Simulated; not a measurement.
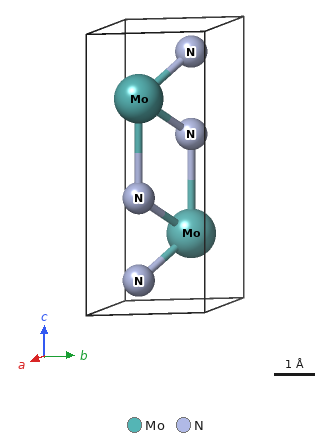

Fig. 1: The input geometry (ball-and-stick view of the cell of the calculation, seen slightly off an axis).

**Run report: MoN$_{2}$, band-structure calculation**

System: MoN$_{2}$ (P6₃/mmc, 6 atoms in the cell).
Method: DFT r2SCAN, scalar-relativistic, plane waves, PAW, no spin polarisation.

The structure was built on a prototype by a generator; it need not be a known phase.

## Input
```yaml
crystal:
  lattice:
    - [3.0219440297, 0.0, 0.0]
    - [-1.5109720149, 2.6170802986, 0.0]
    - [0.0, 0.0, 7.1034343913]
  atoms:
    - { symbol: Mo, position: [0.3333333333, 0.6666666667, 0.25] }
    - { symbol: Mo, position: [0.6666666667, 0.3333333333, 0.75] }
    - { symbol: "N", position: [0.3333333333, 0.6666666667, 0.6034119696] }
    - { symbol: "N", position: [0.6666666667, 0.3333333333, 0.1034119696] }
    - { symbol: "N", position: [0.3333333333, 0.6666666667, 0.8965880304] }
    - { symbol: "N", position: [0.6666666667, 0.3333333333, 0.3965880304] }
basis:
  ecutwfc: 500
kpoints:
  mp_grid: { grid: [15, 15, 6] }
  band_path:
    path:
      - [[0.0, 0.0, 0.0], [0.5, 0.0, 0.0], [0.33333333, 0.33333333, 0.0], [0.0, 0.0, 0.0], [0.0, 0.0, 0.5], [0.5, 0.0, 0.5], [0.33333333, 0.33333333, 0.5], [0.0, 0.0, 0.5]]
      - [[0.5, 0.0, 0.5], [0.5, 0.0, 0.0]]
      - [[0.33333333, 0.33333333, 0.5], [0.33333333, 0.33333333, 0.0]]
    npoints: 12
hamiltonian:
  xc: r2scan
scf:
  occupations: { method: fermi_dirac, width: 0.1 }
  n_extra_bands: 6
output:
  forces: true
  stress: true
  eigenvalues: true
```

Machine: 2 threads of Arm Neoverse V1, 24 GiB of memory available, shared host.

Run as:
```bash
dft run input.yaml --threads 2 --pin off --max-ram 5120MiB --backend cpu --events-out ev --progress --plain --runs-dir out
```

## What the program printed
```
scf.n_extra_bands = 6 over 24 filled bands (N_el = 48.0): the run solves 30 bands
Engine: dft, aarch64-unknown-linux-gnu
Pseudopotentials: kind: paw
Pseudopotential: Mo, paw, valence charge 14, recommended cutoff 500 eV (meta_gga), Mo.paw
Pseudopotential: N, paw, valence charge 5, recommended cutoff 500 eV (meta_gga), N.paw
Functional definition: r2SCAN
  parameter k0 = 0.174
  parameter k1 = 0.065
  parameter a1 = 4.9479
  exchange = r2scan_x(k0 = k0, k1 = k1, a1 = a1)
  correlation = r2scan_c
Crystal: 6 atoms, lattice volume = 56.179 Å³
Basis set: ecut = 500 eV, 1453 PW (Γ), exchange–correlation on 96×96×216 points (64 copies of the dense FFT grid, shifted against one another)
Bands: 30, of which v1, the nominal top of the filled ones, is band 24 counted from 1 (23 counted from 0)
Symmetry: 24 space group operations
Space group: P63/mmc (ITA 194), of the structure as read, at distance tolerance 3.8e-5 Å
k-points: 108 of 1350
Non-local potential: Mo, projectors of the file, l = 0: 3, l = 1: 2, l = 2: 2, l = 3: 1
Non-local potential: N, projectors of the file, l = 0: 2, l = 1: 2, l = 2: 1
PAW form: soft (Blöchl's): semilocal exchange-correlation on the pseudo side does not see the compensation charge
PAW frozen core: Mo, regenerated for the run's functional (the file was generated under x = pbe(κ = 0.804, μ = 0.2195149727645171), c = pbe(β = 0.06672455060314922))
PAW frozen core: N, regenerated for the run's functional (the file was generated under x = pbe(κ = 0.804, μ = 0.2195149727645171), c = pbe(β = 0.06672455060314922))
PAW one-centre angular grid: Mo, 590 points (default); XC on 160 Gauss nodes
PAW one-centre angular grid: N, 302 points (default); XC on 160 Gauss nodes
Initial density: superposition of atomic densities (neutral atoms: chi_scale 0, normalization atom), corrected by the library's trained network
Initial wavefunctions: pseudopotential atomic-orbital guess
Functional: x = r2scan, c = r2scan; τ floored in thin density (d = 2e-4 eV/Å³)
SCF iter   1: F=—  HF=-11471.950930 eV  |F-HF|=—  |Δ(HF+E_count)|=         —  Δρ=1.30e-2  dr2=4.71e-2  dr2_τ=3.23e-1  ethr=1.77e-3  ⟨swp⟩=5.9  Hψ=13409  notcnv=0
preconditioner: auto → Kerker (q_TF=auto, 2.658 Å⁻¹)  [metal: Δε(μ)=0.021 eV  Ē_g=9.905 eV  σ=0.100 eV  W_gap=0.05  n_scr=24 (ndim 8)  ℏωp=28.0 eV  f_vac=0.000  D(μ)=1.21/eV (n_scr^D=4)]
SCF iter   2: F=—  HF=-11472.077843 eV  |F-HF|=—  |Δ(HF+E_count)|=   1.27e-1  Δρ=8.35e-3  dr2=2.15e-2  dr2_τ=1.21e-3  ethr=9.81e-5  ⟨swp⟩=2.0  Hψ=6480  notcnv=0
SCF iter   3: F=—  HF=-11472.085388 eV  |F-HF|=—  |Δ(HF+E_count)|=   7.55e-3  Δρ=4.35e-3  dr2=1.54e-2  dr2_τ=2.03e-3  ethr=4.48e-5  ⟨swp⟩=2.0  Hψ=5348  notcnv=0
SCF iter   4: F=—  HF=-11472.083503 eV  |F-HF|=—  |Δ(HF+E_count)|=   1.88e-3  Δρ=1.46e-3  dr2=1.78e-3  dr2_τ=5.92e-5  ethr=3.21e-5  ⟨swp⟩=2.1  Hψ=4092  notcnv=0
SCF iter   5: F=—  HF=-11472.083456 eV  |F-HF|=—  |Δ(HF+E_count)|=   4.77e-5  Δρ=6.46e-4  dr2=2.53e-4  dr2_τ=2.51e-5  ethr=3.71e-6  ⟨swp⟩=2.0  Hψ=4463  notcnv=0
SCF iter   6: F=—  HF=-11472.083460 eV  |F-HF|=—  |Δ(HF+E_count)|=   4.89e-6  Δρ=1.68e-4  dr2=1.57e-5  dr2_τ=4.78e-7  ethr=5.27e-7  ⟨swp⟩=2.1  Hψ=4430  notcnv=0
SCF iter   7: F=—  HF=-11472.083466 eV  |F-HF|=—  |Δ(HF+E_count)|=   5.12e-6  Δρ=5.27e-5  dr2=1.39e-6  dr2_τ=8.03e-8  ethr=3.27e-8  ⟨swp⟩=2.3  Hψ=4962  notcnv=0
SCF iter   8: F=—  HF=-11472.083466 eV  |F-HF|=—  |Δ(HF+E_count)|=   6.05e-7  Δρ=1.47e-5  dr2=1.09e-7  dr2_τ=8.97e-9  ethr=2.89e-9  ⟨swp⟩=2.0  Hψ=4573  notcnv=0
SCF iter   9: F=-11472.083466 eV  HF=-11472.083466 eV  |F-HF|=1.96e-10  |Δ(HF+E_count)|=   4.69e-8  Δρ=2.19e-6  dr2=2.38e-9  dr2_τ=1.82e-10  ethr=2.08e-10  ⟨swp⟩=4.2  Hψ=10727  notcnv=0
SCF 1 converged in 9 iterations: F = -11472.083466 eV  dr2 = 2.38e-9
  greatest PAW one-centre occupation: 0.997 electrons in one spin orbital (limit 2), on the Mo atom at site 1 (counted from 0), in its partial waves of l = 0
NSCF: frozen V_eff on 111 k-points
SCF converged after 9 iterations
Free energy (F): -11472.083466 eV
Harris-Foulkes:  -11472.083466 eV  (|F-HF|=1.96e-10)
Internal energy: -11472.043172 eV  (E = F + TS)
E sigma→0 (E₀):  -11472.063319 eV
Entropy (-TS):   -0.040294 eV (-6.716 meV/atom)
Fermi energy:    16.746164 eV
--- Per-component energies (eV) ---
  E_band       = -140.390539
  E_kinetic    = 1404.500842
  E_local      = -2421.745247  (includes V_loc(G=0)·N_el)
  E_nonlocal   = 466.541633
  E_hartree    = 785.895901
  E_xc         = -596.720735
  E_vxc        = -852.347983  (∫ρ·V_xc dr)
  E_paw        = -6946.146971  (= ΣΔE_a)
  E_vpaw       = -362.373602  (= ΣTr[D̂ρ^β])
  E_aug_tail   = 0.000116  (compensation charges beyond the density's cutoff)
  E_vtau       = 53.240966  (kinetic-family band-sum trace: ∫τ·v_τ [+ j·A + Jᵃ·Aᵃ] dr)
  E_ewald      = -4163.808046
  E_core_change = -0.560666  (= ΣΔE_core)
  E_smearing   = -0.040294  (= −TS)
  E_closure    = -0.000000  (closes the sum)
  Σ components = -11472.083466   (vs F -11472.083466, Δ=0.00e0)
--- Forces (eV/Å), atoms counted from 1 ---
  atom   1  Mo    -0.00000000     0.00000000     0.00000000
  atom   2  Mo     0.00000000     0.00000000     0.00000000
  atom   3  N      0.00000000     0.00000000     0.00001111
  atom   4  N     -0.00000000     0.00000000     0.00001111
  atom   5  N      0.00000000     0.00000000    -0.00001111
  atom   6  N     -0.00000000    -0.00000000    -0.00001111
  max |Σ_I F_I| component: 2.22e-16 eV/Å
--- Stress (GPa, compression-positive) ---
       20.398774       0.000000       0.000000
       -0.000000      20.398774       0.000000
        0.000000       0.000000      20.405947
  P = ⅓ Tr σ = 20.4012 GPa (204.012 kbar)
--- Band table (eV; the first three rows and the last of 108) ---
  k-point 0: bands = ["-47.3871", "-47.3835", "-20.7904", "-20.6895", "-20.5095", "-20.5095", "-20.5043", "-20.5043", "-2.4017", "-0.4065", "0.4749", "4.2183", "7.4598", "10.3147", "10.3147", "10.7149", "10.7149", "12.0590", "12.0590", "13.7211", "13.7211", "13.9514", "15.3181", "16.8101", "18.8486", "19.2458", "19.2458", "19.4815", "20.1278", "20.1278"]
  k-point 1: bands = ["-47.3868", "-47.3837", "-20.7837", "-20.6963", "-20.5091", "-20.5091", "-20.5046", "-20.5046", "-2.3254", "-0.7554", "0.8841", "3.8854", "7.8908", "10.3285", "10.3285", "10.6626", "10.6626", "12.1824", "12.1824", "12.9816", "13.6042", "13.6042", "16.1110", "17.0507", "18.6309", "19.2975", "19.2975", "19.4345", "20.1751", "20.1751"]
  k-point 2: bands = ["-47.3862", "-47.3844", "-20.7655", "-20.7150", "-20.5082", "-20.5082", "-20.5055", "-20.5055", "-2.1015", "-1.2800", "1.5938", "3.1735", "8.8918", "10.3718", "10.3718", "10.5529", "10.5529", "11.5526", "12.4938", "12.4938", "13.2972", "13.2972", "16.8793", "17.8438", "18.1118", "19.2110", "19.4559", "19.4559", "19.9652", "19.9652"]
  k-point 107: bands = ["-47.2858", "-47.2858", "-21.1434", "-21.1434", "-20.9473", "-20.9473", "-20.5632", "-20.5632", "0.2806", "0.2806", "1.3706", "1.3706", "9.0554", "9.0554", "10.5152", "10.5152", "11.2520", "11.2520", "12.6164", "12.6164", "15.2257", "15.2257", "15.3941", "15.3941", "16.0370", "16.0370", "18.7180", "18.7180", "21.1285", "21.1285"]
```

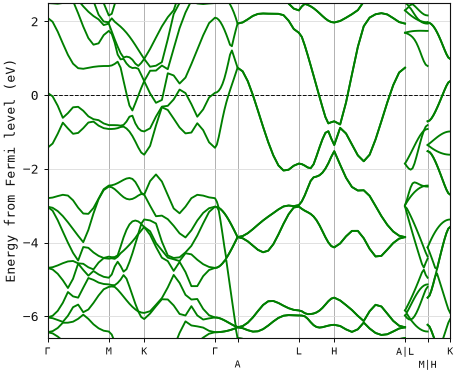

Fig. 2: Band structure along Γ–M–K–Γ–A–L–H–A|L–M|H–K, with energies from the Fermi level. Bands cross the Fermi level: a metal at this level of theory.

## Results in brief

```csv
quantity,value
outcome,converged
space group (tolerance 0.01 Å),P6₃/mmc (194)
electrons treated,48
free energy,−11472.0835 eV
Fermi energy,16.746 eV
gap on the k-point mesh,none (metallic)
pressure,20.40 GPa
largest force (length of the vector),under 0.001 eV/Å
wall time,16 s (CPU time 31 s)
peak memory,0.57 GiB
```

## Remarks

Results for this metal are sensitive to the k-point mesh. The cell is under a pressure of 20 GPa at this level, so it is not at its equilibrium volume.
